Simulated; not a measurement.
**GeH$_{4}$O···PH$_{3}$: density, localisation and related maps**

```xyz
10

Ge    0.1495   -1.7991   -0.0904
O     1.2806   -0.4138   -0.0950
H     0.9617   -3.1047   -0.2102
H    -0.5660   -1.7062    1.2581
H    -0.8310   -1.6831   -1.2706
H    -0.0439    1.9800    1.2840
P    -0.9924    1.7839    0.2505
H     1.8462   -0.4065   -0.8699
H    -0.1509    2.3308   -0.7504
H    -1.6537    3.0188    0.4939
```

The reactant side of a reaction path; geometry: PBE0-D4/def2-TZVP.

Computed with RKS PBE0-D4/def2-TZVPP.

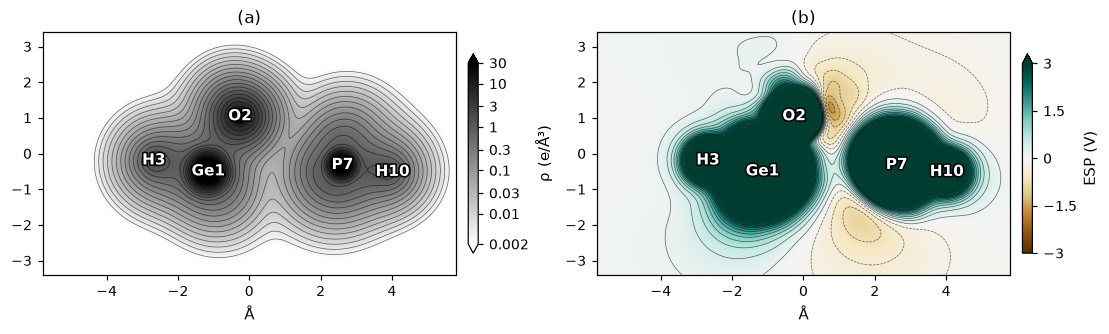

Figure 1. (a) total electron density; (b) electrostatic potential on the plane of atoms O2, Ge1 and H3.

### Interpret the plot.

- The section cuts through Ge, O, H and P sites.
- Ge1···P7 (3.78 Å): the density falls to about 0.04 e/Å³ on the way: a non-bonded, intermolecular contact.
- Ge–O (1.79 Å): ρ is about 0.97 e/Å³ halfway.
- P–H (1.42 Å): ρ is about 1.1 e/Å³ halfway.
- Ge–H (1.54 Å): ρ at the midpoint is about 1.1 e/Å³.
- Outside the dense part of the complex the potential is most negative (−1.6 V) near O2.

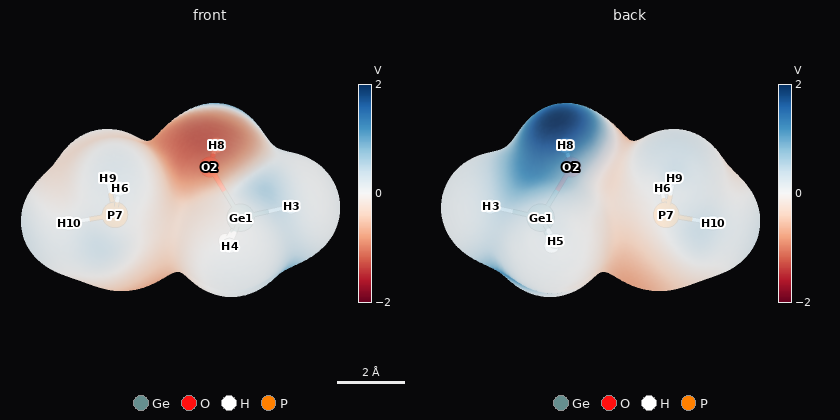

Figure 2. The electrostatic potential painted on the density surface at 0.001 e/bohr³, seen from the front and from behind; the colour scale runs from red (negative) to blue (positive).

### Which sites attract a positive test charge, and which a negative one?

A positive charge is drawn to the negative regions and a negative charge to the positive ones. The most negative region (about −1.2 V) lies over O2, the most positive (about +1.8 V) over H8. O2 is a likely acceptor of a hydrogen bond.

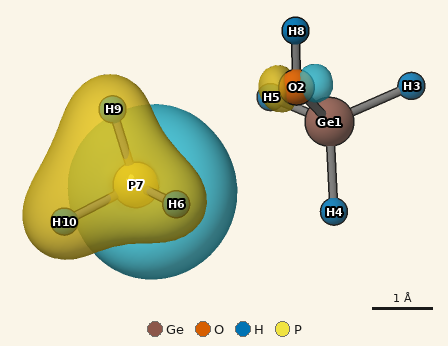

Figure 3. The HOMO at ±0.1 Å⁻³ᐟ² (yellow and cyan are the two phases), seen at a tilt.

### Describe this orbital and give its energy.

Its weight (Hirshfeld) is mainly on P7 (about 75 %), H10 (about 5 %) and H6 (about 5 %); largely a lone pair of P7. Its energy is −7.57 eV.

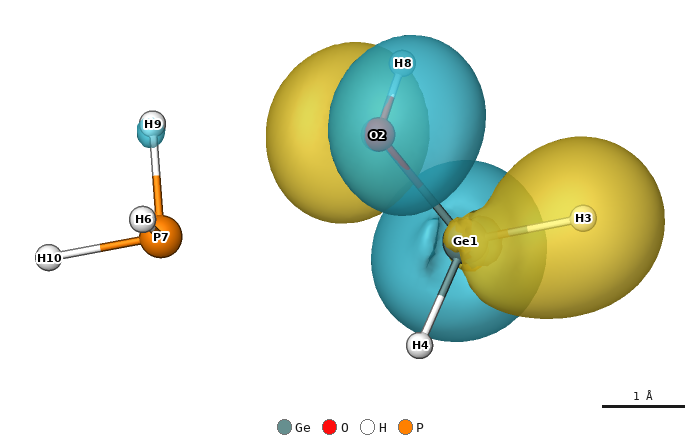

Figure 4. The HOMO−1 at ±0.08 Å⁻³ᐟ² (yellow and cyan are the two phases), seen across its widest extent.

### What is the character of this orbital?

By Hirshfeld shares it lies mainly on O2 (about 55 %), Ge1 (about 20 %), H5 (about 10 %) and H3 (about 10 %). Its energy is −8.45 eV.

Run time: the PBE0-D4/def2-TZVPP run behind this (10 atoms in its input) took 2.1 s on 4 threads of Arm Neoverse V2. Launch command: `dft run in.yaml --threads 4 --pin off --events-out ev --progress --plain --max-ram 9574MiB`. The host was shared, so the time is rough. The program was a development build.
